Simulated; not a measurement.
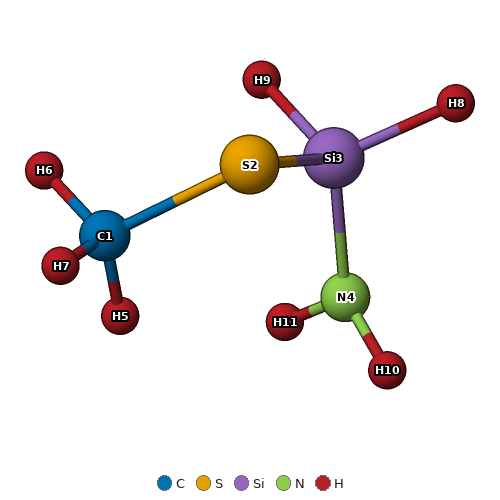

The system is CH₇NSSi (SMILES CS[SiH2]N) with the probe H; the picture shows it without the atoms that are moved over the map. The probe is moved over a plane parallel to the molecule's main plane, 4.37 Å above it. The first coordinate is: x of the probe's H atom; the second: y of the probe's H atom. Nothing is relaxed (molecule and probe rigid). The scan uses a 15 × 13 grid. Points are written as (first, second). Energies: kJ/mol, counted from the lowest grid point. The calculation used UKS PBE0-D4/def2-SVP.

Range: x of the probe's H atom from −3.92 to 3.92 Å; y of the probe's H atom from −3.36 to 3.36 Å.

### Predict the map.

The lowest grid point is at (1.12 Å, 0.00 Å) [nearest 2 H at 3.31 Å]. No other kind of well shows on this grid. The highest grid point, (3.92 Å, 3.36 Å), lies 1.19 kJ/mol above the lowest. Fitted over the points near the minimum, the curvatures are about 0.002 and 0.0066 eV/Å² along the soft and the stiff direction.

```
y of the probe's H atom ↓, x of the probe's H atom →  −3.92  −3.36  −2.80  −2.24  −1.68  −1.12  −0.56  0.00  0.56  1.12  1.68  2.24  2.80  3.36  3.92
                                                3.36   1.12   1.04   0.95   0.85   0.78   0.74   0.73  0.75  0.81  0.89  0.97  1.05  1.11  1.16  1.19
                                                2.80   1.05   0.93   0.80   0.68   0.59   0.54   0.52  0.54  0.61  0.70  0.82  0.93  1.03  1.10  1.16
                                                2.24   0.97   0.81   0.65   0.54   0.47   0.44   0.40  0.38  0.40  0.50  0.64  0.79  0.92  1.03  1.11
                                                1.68   0.89   0.71   0.56   0.49   0.51   0.52   0.45  0.32  0.25  0.29  0.44  0.62  0.79  0.94  1.05
                                                1.12   0.83   0.64   0.50   0.51   0.63   0.71   0.60  0.36  0.17  0.15  0.27  0.47  0.66  0.84  0.98
                                                0.56   0.80   0.60   0.48   0.51   0.68   0.77   0.66  0.37  0.11  0.05  0.16  0.35  0.55  0.74  0.91
                                                0.00   0.81   0.61   0.46   0.46   0.58   0.65   0.55  0.28  0.06  0.00  0.11  0.29  0.48  0.67  0.85
                                               −0.56   0.85   0.65   0.49   0.41   0.42   0.44   0.35  0.18  0.03  0.03  0.15  0.30  0.46  0.64  0.82
                                               −1.12   0.91   0.73   0.56   0.43   0.36   0.32   0.25  0.15  0.11  0.15  0.24  0.36  0.49  0.66  0.83
                                               −1.68   0.98   0.84   0.69   0.55   0.46   0.39   0.34  0.28  0.28  0.30  0.38  0.46  0.58  0.73  0.88
                                               −2.24   1.06   0.95   0.84   0.72   0.64   0.59   0.54  0.50  0.49  0.51  0.54  0.61  0.71  0.82  0.96
                                               −2.80   1.12   1.05   0.98   0.90   0.84   0.80   0.77  0.74  0.72  0.71  0.73  0.77  0.85  0.94  1.04
                                               −3.36   1.17   1.13   1.08   1.04   1.01   0.98   0.96  0.94  0.92  0.91  0.91  0.94  0.99  1.05  1.12
```

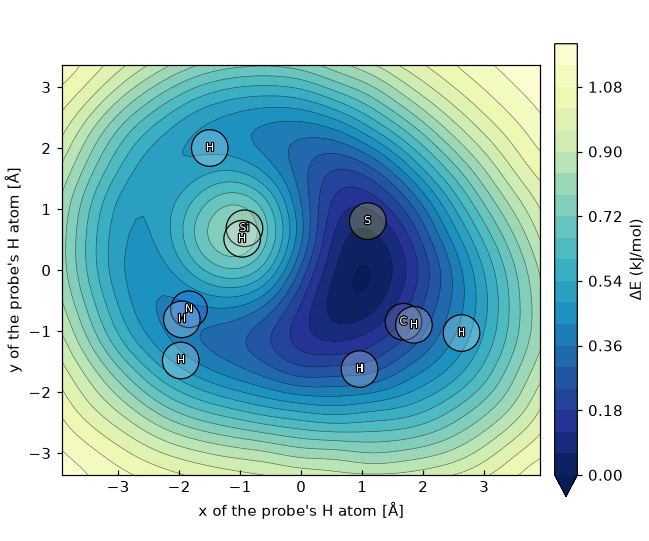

Drawn: filled contours, labelled circles for the molecule's atoms, projected on the plane. Between grid points the surface is interpolated.

Time for the 195 points that were run: 31 min on 1 thread of Arm Neoverse V2, with other jobs on the host.
